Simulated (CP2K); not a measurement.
# O 1s spectrum of propylene carbonate

The O K edge of one free molecule of propylene carbonate (C₄H₆O₃), computed by linear-response time-dependent DFT in CP2K (PBE with 45 % exact exchange, aug-cc-pVDZ basis) at a relaxed geometry; the core level is corrected by the GW2X method. Each line is drawn as a Gaussian of 0.5 eV full width. Dashed lines mark the ionisation thresholds.

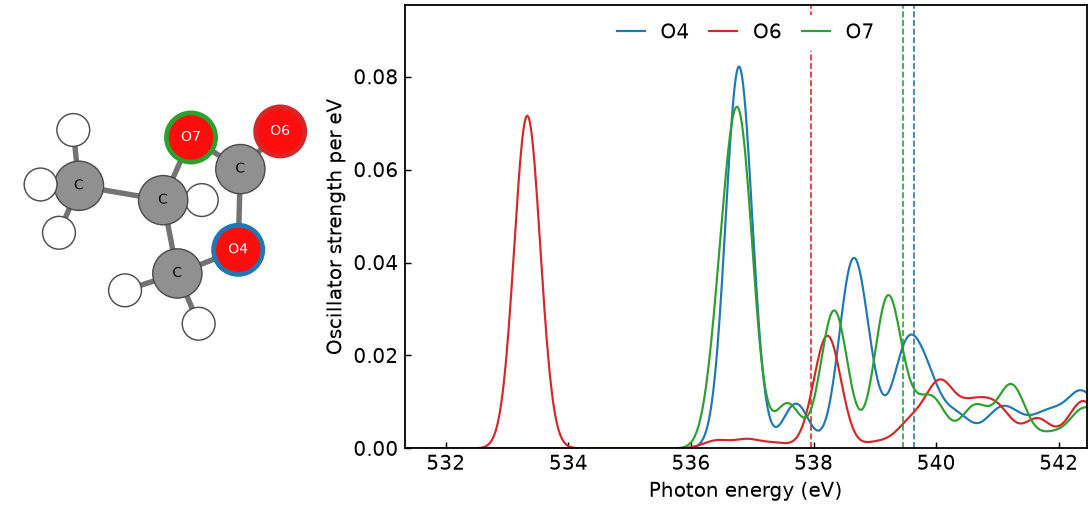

The first maxima lie at 533.3 eV for O6 (bonded to C), 536.7 eV for O7 (bonded to two C) and 536.8 eV for O4 (bonded to two C). The level of O4 is the deepest: its ionisation energy, 539.6 eV, exceeds that of O6 by 1.7 eV. Measured lines are widened by vibrations, which aren't included, and lines and thresholds may lie up to about 3 eV away. Lines above the threshold stand for a continuum and depend on the basis set.

Run time: 44 s on 2 threads of Intel Xeon Platinum 8375C at 2.90GHz (Ice Lake), shared host (CP2K, core-level spectrum, PBEh(45%), all-electron, C4H6O3, 13 atoms, basis aug-cc-pVDZ).
